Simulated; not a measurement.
**EuCl$_{3}$: a changed input and its effect**

System: EuCl$_{3}$ (4 atoms in the cell).
Method of run A: DFT PBEsol+U, scalar-relativistic, plane waves, PAW, Ueff = 4 eV on Eu atom 1 f, spin-polarised.

The structure was built on a prototype by a generator; it need not be a known phase. Text and figures count atoms from 1; the logs count them from 0 in places.

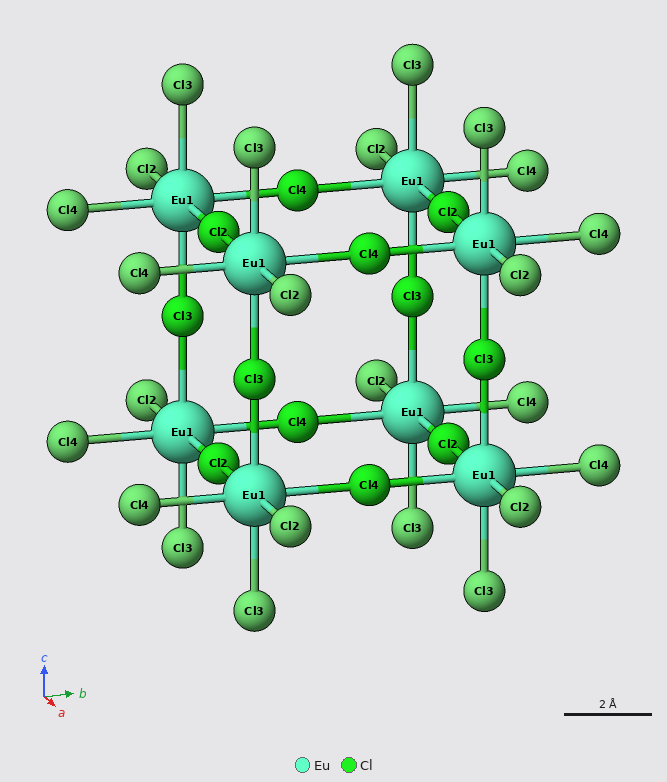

Fig. 1: The structure as given in the input (ball-and-stick view of the cell of the calculation, seen slightly off an axis; neighbours outside the cell are drawn fainter; atoms are numbered from 1 in the order of the input). An atom can appear more than once, as a periodic image. Near neighbours in the periodic cell (some may lie outside the picture): Eu has 6 Cl at 2.78 Å; Cl has 2 Eu at 2.78 Å.

**Input, run A**
```yaml
crystal:
  lattice:
    - [5.55051762, 0.0, 0.0]
    - [0.0, 5.55051762, 0.0]
    - [0.0, 0.0, 5.55051762]
  atoms:
    - { symbol: Eu, position: [0.0, 0.0, 0.0], spin: 5.4 }
    - { symbol: Cl, position: [0.5, 0.0, 0.0] }
    - { symbol: Cl, position: [0.0, 0.0, 0.5] }
    - { symbol: Cl, position: [0.0, 0.5, 0.0] }
basis:
  ecutwfc: 420
  ecutrho_ratio: 4
kpoints:
  mp_grid: { grid: [4, 4, 4] }
hamiltonian:
  xc: pbesol
  hubbard:
    sites:
      - { site: 0, l: f, u_eff: 4.0, starting_ns: [{ spin: up, occupation_matrix: s0up }, { spin: down, occupation_matrix: s0down }] }
    occupation_matrices:
      s0up:
        matrix:
          - [0.02, 0.0, 0.0, 0.0, 0.0, 0.0, 0.0]
          - [0.0, 0.97, 0.0, 0.0, 0.0, 0.0, 0.0]
          - [0.0, 0.0, 0.97, 0.0, 0.0, 0.0, 0.0]
          - [0.0, 0.0, 0.0, 0.97, 0.0, 0.0, 0.0]
          - [0.0, 0.0, 0.0, 0.0, 0.97, 0.0, 0.0]
          - [0.0, 0.0, 0.0, 0.0, 0.0, 0.97, 0.0]
          - [0.0, 0.0, 0.0, 0.0, 0.0, 0.0, 0.97]
      s0down:
        matrix:
          - [0.02, 0.0, 0.0, 0.0, 0.0, 0.0, 0.0]
          - [0.0, 0.02, 0.0, 0.0, 0.0, 0.0, 0.0]
          - [0.0, 0.0, 0.02, 0.0, 0.0, 0.0, 0.0]
          - [0.0, 0.0, 0.0, 0.02, 0.0, 0.0, 0.0]
          - [0.0, 0.0, 0.0, 0.0, 0.02, 0.0, 0.0]
          - [0.0, 0.0, 0.0, 0.0, 0.0, 0.02, 0.0]
          - [0.0, 0.0, 0.0, 0.0, 0.0, 0.0, 0.02]
    ns_hold: { iters: 8 }
scf:
  occupations: { method: gaussian, width: 0.05 }
  lower_state_search: "off"
  max_iter: 150
output:
  forces: true
  stress: true
  eigenvalues: true
  populations: true
  hubbard: { sites: [{ site: 0, l: f }] }
magnetization:
  spin_polarized: true
  initial_magnetization: 5.4
  spin_locking: { lock_magnetization: hard }
```

Launched with:
```bash
dft run input.yaml --threads 4 --pin off --max-ram 6144MiB --backend cpu --events-out ev --progress --plain --runs-dir out
```

Hardware: 4 threads of Arm Neoverse V2, 24 GiB of memory available, shared host.

**Output, shortened to warnings, some set-up lines, iterations and results (run A)**
```
Warning: crystal.symmetry: narrowed to the stabiliser of the occupation matrices — unitary ops 48 → 16; lowered by the specified shell (site 0, l: f); largest admitted image defect 1.3e-15, smallest excluded 9.5e-1 — at a splitting's scale: the group the occupation matrices' own texture admits
Warning: output.stress: scf.convergence.dr2_threshold = 1e-7 eV (the SCF's general default) is looser than the 4e-10 eV advised for a printed stress (1e-10 eV for each atom of the cell: 4). What an SCF threshold leaves in a stress goes as its square root, and in the free energy as the threshold itself, and one threshold admits the most on a small cell: of the crystals measured, under no hybrid …
Basis set: ecut = 420 eV, 3407 PW (Γ), exchange–correlation on 80×80×80 points (8 copies of the dense FFT grid, shifted against one another)
Symmetry: 16 space group operations
k-points: 18 of 64
Initial density: superposition of atomic densities (chi_scale 0.1, normalization cell)
[...]
SCF iter   1: F=—  HF=-11850.162241 eV  |F-HF|=—  |Δ(HF+E_count)|=         —  Δρ=1.20e-1 (↑1.08e-1 ↓1.20e-1)  dr2=2.27e0  dr2_m=1.99e1  M=5.400 μB ∫|m|=5.946 μB  β_m=0.30  …
SCF iter   2: F=—  HF=-11850.906841 eV  |F-HF|=—  |Δ(HF+E_count)|=   7.45e-1  Δρ=8.91e-2 (↑8.91e-2 ↓8.36e-2)  dr2=4.48e-1  dr2_m=1.16e1  M=5.400 μB ∫|m|=6.221 μB  β_m=0.65  …
SCF iter   3: F=—  HF=-11860.127547 eV  |F-HF|=—  |Δ(HF+E_count)|=    9.22e0  Δρ=8.49e-2 (↑8.49e-2 ↓3.53e-2)  dr2=2.67e1  dr2_m=1.27e0  M=5.400 μB ∫|m|=5.648 μB  β_m=0.45  …
SCF iter   4: F=—  HF=-11852.176702 eV  |F-HF|=—  |Δ(HF+E_count)|=    7.95e0  Δρ=5.88e-3 (↑4.12e-3 ↓5.88e-3)  dr2=4.10e-2  dr2_m=2.97e-2  M=5.400 μB ∫|m|=6.158 μB  β_m=0.40  …
SCF iter   5: F=—  HF=-11852.174647 eV  |F-HF|=—  |Δ(HF+E_count)|=   2.05e-3  Δρ=2.41e-3 (↑1.82e-3 ↓2.41e-3)  dr2=1.12e-2  dr2_m=3.72e-3  M=5.400 μB ∫|m|=6.159 μB  β_m=0.56  …
[... 9 lines ...]
SCF iter  15: F=—  HF=-11852.359666 eV  |F-HF|=—  |Δ(HF+E_count)|=   2.06e-5  Δρ=6.88e-5 (↑6.88e-5 ↓1.87e-5)  dr2=2.27e-5  dr2_m=1.49e-6  M=5.400 μB ∫|m|=6.143 μB  β_m=0.75  …
SCF iter  16: F=—  HF=-11852.359663 eV  |F-HF|=—  |Δ(HF+E_count)|=   3.70e-6  Δρ=1.64e-5 (↑1.64e-5 ↓4.42e-6)  dr2=1.22e-6  dr2_m=9.17e-8  M=5.400 μB ∫|m|=6.143 μB  β_m=0.72  …
SCF iter  17: F=-11852.359662 eV  HF=-11852.359662 eV  |F-HF|=2.02e-8  |Δ(HF+E_count)|=   1.86e-7  Δρ=2.88e-6 (↑2.88e-6 ↓6.23e-7)  dr2=2.55e-8  dr2_m=3.63e-9  M=5.400 μB …
SCF iter  18: F=-11852.359662 eV  HF=-11852.359662 eV  |F-HF|=8.00e-10  |Δ(HF+E_count)|=   3.61e-9  Δρ=7.49e-7 (↑7.49e-7 ↓2.46e-7)  dr2=1.24e-9  dr2_m=3.31e-10  M=5.400 μB …
SCF 1 converged in 18 iterations: F = -11852.359662 eV  dr2 = 1.24e-9
SCF converged after 18 iterations
Stability checked in part: among states of this total moment the steps that led to this state did not find it unstable. No probe was made; neither looks for a lower state of another moment (fixed_total_moment; see scf.lower_state_search)
an eigenvalue changed by more than its tolerance at an iteration that met the thresholds in force, so the SCF went on 1 time: the last check found none over its tolerance
Magnetization: 5.4000 μB (21.7000 up, 16.3000 down)
Absolute magnetization: 6.1678 μB (∫|ρ↑−ρ↓|, with the PAW one-centre terms)
Spin contamination: 0.6051 ħ² per cell (⟨S²⟩ above its minimum at these occupations)
Per-site moments (μB) at R_I (Å): [(5.656858872585106, 1.1447942591250002), (-0.11013088760455643, 1.1447942591250002), (-0.1003932621347578, 1.1447942591250002), (-0.11013088760455833, 1.1447942591250002)]
Free energy (F): -11852.359662 eV
Harris-Foulkes:  -11852.359662 eV  (|F-HF|=8.00e-10)
Internal energy: -11852.345836 eV  (E = F + TS)
E sigma→0 (E₀):  -11852.352749 eV
Entropy (-TS):   -0.013827 eV (-3.457 meV/atom)
Fermi energy:    0.708330 (↑ -0.789934, ↓ 2.206593) eV
--- Per-component energies (eV) ---
  E_band       = -323.648529
  E_kinetic    = 839.872019
  E_local      = -4314.473577  (includes V_loc(G=0)·N_el)
  E_nonlocal   = 534.207787
  E_hartree    = 1696.005635
  E_xc         = -496.991001
  E_vxc        = -570.111914  (∫ρ·V_xc dr)
  E_hubbard    = 0.598928  (on-site DFT+U / exact-exchange correction)
  E_vhub       = -11.514785  (the Hubbard potential's part of the band-sum identity)
  E_paw        = -8196.740961  (= ΣΔE_a)
  E_vpaw       = -193.639521  (= ΣTr[D̂ρ^β])
  E_aug_tail   = 0.000279  (compensation charges beyond the density's cutoff)
  E_ewald      = -1915.647074
  E_core_change = 0.822127  (= ΣΔE_core)
  E_smearing   = -0.013827  (= −TS)
  E_closure    = 0.000000  (closes the sum)
  Σ components = -11852.359662   (vs F -11852.359662, Δ=0.00e0)
--- Specified on-site occupations, and those of the state reported ---
  electrons in the specified blocks: 5.9800 specified, 6.3563 found
  site 0 (l=f) ↓: largest change of an orbital's occupation 0.2950; electrons 0.1400 specified, 0.3454 found; spectral distance 0.2974
  site 0 (l=f) ↑: largest change of an orbital's occupation 0.0269; electrons 5.8400 specified, 6.0109 found; spectral distance 0.0658
--- Forces (eV/Å), atoms counted from 1 ---
  atom   1  Eu    -0.00000000     0.00000000     0.00000000
  atom   2  Cl     0.00000000     0.00000000     0.00000000
  atom   3  Cl    -0.00000000     0.00000000     0.00000000
  atom   4  Cl     0.00000000     0.00000000     0.00000000
  max |Σ_I F_I| component: 7.49e-30 eV/Å
--- Stress (GPa, compression-positive) ---
[...]
```

The input of run B differs as follows (lines with − go, lines with + come):
```diff
-    - { symbol: Eu, position: [0.0, 0.0, 0.0], spin: 5.4 }
+    - { symbol: Eu, position: [0.0, 0.0, 0.0], spin: 6.0 }
-  initial_magnetization: 5.4
+  initial_magnetization: 6.0
```

Predict how the results change.

The total moment is fixed by the input in run A and run B, so the state need not be the lowest. With the same functional and potentials, run B lies 255.9 meV per atom lower. The net moment of the cell goes from 5.40 to 6.00 μB. The SCF takes 23 iterations against 18.

**Output, shortened to warnings, some set-up lines, iterations and results (run B)**
```
Warning: crystal.symmetry: narrowed to the stabiliser of the occupation matrices — unitary ops 48 → 16; lowered by the specified shell (site 0, l: f); largest admitted image defect 1.3e-15, smallest excluded 9.5e-1 — at a splitting's scale: the group the occupation matrices' own texture admits
Warning: output.stress: scf.convergence.dr2_threshold = 1e-7 eV (the SCF's general default) is looser than the 4e-10 eV advised for a printed stress (1e-10 eV for each atom of the cell: 4). What an SCF threshold leaves in a stress goes as its square root, and in the free energy as the threshold itself, and one threshold admits the most on a small cell: of the crystals measured, under no hybrid …
Basis set: ecut = 420 eV, 3407 PW (Γ), exchange–correlation on 80×80×80 points (8 copies of the dense FFT grid, shifted against one another)
Symmetry: 16 space group operations
k-points: 18 of 64
Initial density: superposition of atomic densities (chi_scale 0.1, normalization cell)
[...]
SCF iter   1: F=—  HF=-11851.848411 eV  |F-HF|=—  |Δ(HF+E_count)|=         —  Δρ=1.31e-1 (↑1.09e-1 ↓1.31e-1)  dr2=3.76e0  dr2_m=2.22e1  M=6.000 μB ∫|m|=6.265 μB  β_m=0.30  …
SCF iter   2: F=—  HF=-11852.085923 eV  |F-HF|=—  |Δ(HF+E_count)|=   2.38e-1  Δρ=9.12e-2 (↑8.46e-2 ↓9.12e-2)  dr2=9.42e-1  dr2_m=1.20e1  M=6.000 μB ∫|m|=6.317 μB  β_m=0.65  …
SCF iter   3: F=—  HF=-11853.584990 eV  |F-HF|=—  |Δ(HF+E_count)|=    1.50e0  Δρ=1.84e-2 (↑1.84e-2 ↓3.86e-3)  dr2=7.51e-1  dr2_m=9.50e-2  M=6.000 μB ∫|m|=6.179 μB  β_m=0.53  …
SCF iter   4: F=—  HF=-11853.910528 eV  |F-HF|=—  |Δ(HF+E_count)|=   3.26e-1  Δρ=7.11e-2 (↑7.11e-2 ↓1.48e-3)  dr2=9.68e0  dr2_m=1.97e0  M=6.000 μB ∫|m|=8.023 μB  β_m=0.77  …
SCF iter   5: F=—  HF=-11853.842263 eV  |F-HF|=—  |Δ(HF+E_count)|=   6.83e-2  Δρ=6.99e-2 (↑6.99e-2 ↓7.57e-4)  dr2=9.33e0  dr2_m=1.91e0  M=6.000 μB ∫|m|=8.009 μB  β_m=0.88  …
[... 14 lines ...]
SCF iter  20: F=—  HF=-11853.383402 eV  |F-HF|=—  |Δ(HF+E_count)|=   3.13e-7  Δρ=3.41e-5 (↑3.41e-5 ↓2.99e-6)  dr2=2.05e-6  dr2_m=4.85e-7  M=6.000 μB ∫|m|=6.827 μB  β_m=0.76  …
SCF iter  21: F=—  HF=-11853.383401 eV  |F-HF|=—  |Δ(HF+E_count)|=   2.76e-7  Δρ=1.07e-5 (↑1.07e-5 ↓1.13e-6)  dr2=2.76e-7  dr2_m=4.32e-8  M=6.000 μB ∫|m|=6.827 μB  β_m=0.88  …
SCF iter  22: F=-11853.383401 eV  HF=-11853.383401 eV  |F-HF|=3.95e-8  |Δ(HF+E_count)|=   6.43e-8  Δρ=4.52e-6 (↑4.52e-6 ↓5.52e-7)  dr2=3.66e-8  dr2_m=8.16e-9  M=6.000 μB …
SCF iter  23: F=-11853.383401 eV  HF=-11853.383401 eV  |F-HF|=5.80e-9  |Δ(HF+E_count)|=   1.17e-8  Δρ=1.63e-6 (↑1.63e-6 ↓2.12e-7)  dr2=4.35e-9  dr2_m=1.09e-9  M=6.000 μB …
SCF 1 converged in 23 iterations: F = -11853.383401 eV  dr2 = 4.35e-9
SCF converged after 23 iterations
Stability checked in part: among states of this total moment the steps that led to this state did not find it unstable. No probe was made; neither looks for a lower state of another moment (fixed_total_moment; see scf.lower_state_search)
an eigenvalue changed by more than its tolerance at an iteration that met the thresholds in force, so the SCF went on 1 time: the last check found none over its tolerance
Magnetization: 6.0000 μB (22.0000 up, 16.0000 down)
Absolute magnetization: 6.8276 μB (∫|ρ↑−ρ↓|, with the PAW one-centre terms)
Spin contamination: 0.3296 ħ² per cell (⟨S²⟩ above its minimum at these occupations)
Per-site moments (μB) at R_I (Å): [(6.292776142645673, 1.1447942591250002), (-0.12066155007984929, 1.1447942591250002), (-0.1263665458000062, 1.1447942591250002), (-0.12066155007984836, 1.1447942591250002)]
Free energy (F): -11853.383401 eV
Harris-Foulkes:  -11853.383401 eV  (|F-HF|=5.80e-9)
Internal energy: -11853.377148 eV  (E = F + TS)
E sigma→0 (E₀):  -11853.380274 eV
Entropy (-TS):   -0.006254 eV (-1.563 meV/atom)
Fermi energy:    -0.720093 (↑ -0.721345, ↓ 1.746902) eV
--- Per-component energies (eV) ---
  E_band       = -322.086174
  E_kinetic    = 838.849668
  E_local      = -4318.872495  (includes V_loc(G=0)·N_el)
  E_nonlocal   = 536.768568
  E_hartree    = 1699.436546
  E_xc         = -496.500127
  E_vxc        = -569.495841  (∫ρ·V_xc dr)
  E_hubbard    = 0.589500  (on-site DFT+U / exact-exchange correction)
  E_vhub       = -11.626610  (the Hubbard potential's part of the band-sum identity)
  E_paw        = -8198.824141  (= ΣΔE_a)
  E_vpaw       = -196.578834  (= ΣTr[D̂ρ^β])
  E_aug_tail   = 0.000279  (compensation charges beyond the density's cutoff)
  E_ewald      = -1915.647074
  E_core_change = 0.822127  (= ΣΔE_core)
  E_smearing   = -0.006254  (= −TS)
  E_closure    = 0.000000  (closes the sum)
  Σ components = -11853.383401   (vs F -11853.383401, Δ=0.00e0)
--- Specified on-site occupations, and those of the state reported ---
  electrons in the specified blocks: 5.9800 specified, 6.4028 found
  site 0 (l=f) ↑: largest change of an orbital's occupation 0.3650; electrons 5.8400 specified, 6.3647 found; spectral distance 0.3707
  site 0 (l=f) ↓: largest change of an orbital's occupation 0.0200; electrons 0.1400 specified, 0.0381 found; spectral distance 0.0396
--- Forces (eV/Å), atoms counted from 1 ---
  atom   1  Eu     0.00000000    -0.00000000     0.00000000
  atom   2  Cl     0.00000000    -0.00000000     0.00000000
  atom   3  Cl    -0.00000000     0.00000000     0.00000000
  atom   4  Cl     0.00000000    -0.00000000     0.00000000
  max |Σ_I F_I| component: 7.30e-30 eV/Å
--- Stress (GPa, compression-positive) ---
[...]
```

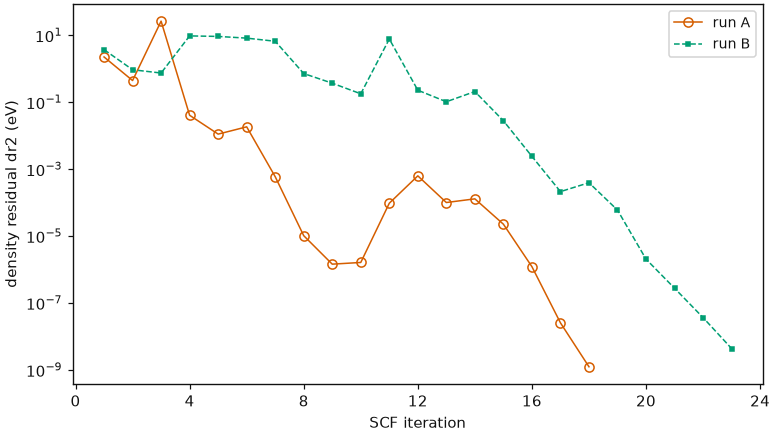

Fig. 2: Convergence of the two runs: density residual dr2 against the SCF iteration. Run A takes 18 iterations in all, and run B takes 23.

**The two runs side by side**

| quantity | run A | run B |
| --- | --- | --- |
| outcome | converged | converged |
| free energy per atom (eV) | −2963.0899 | −2963.3459 |
| energy per atom, smearing taken to zero (eV) | −2963.0882 | −2963.3451 |
| gap on the mesh (eV) | 0.00 | 0.00 |
| net moment of the cell (μB) | 5.40 | 6.00 |
| absolute moment of the cell (μB) | 6.17 | 6.83 |
| pressure (GPa) | −2.19 | −2.13 |
| largest force (eV/Å) | 0.000 | 0.000 |
| SCF iterations | 18 | 23 |
| irreducible k-points | 18 | 18 |
| plane waves at Γ | 3407 | 3407 |
| wall time (shared host) | 7.4 s | 7.6 s |

For both runs: Warnings: the SCF threshold is looser than advised for the printed stress; the occupation matrices lower the symmetry. DFT+U on an f shell has many self-consistent states, and spin–orbit coupling is left out here.
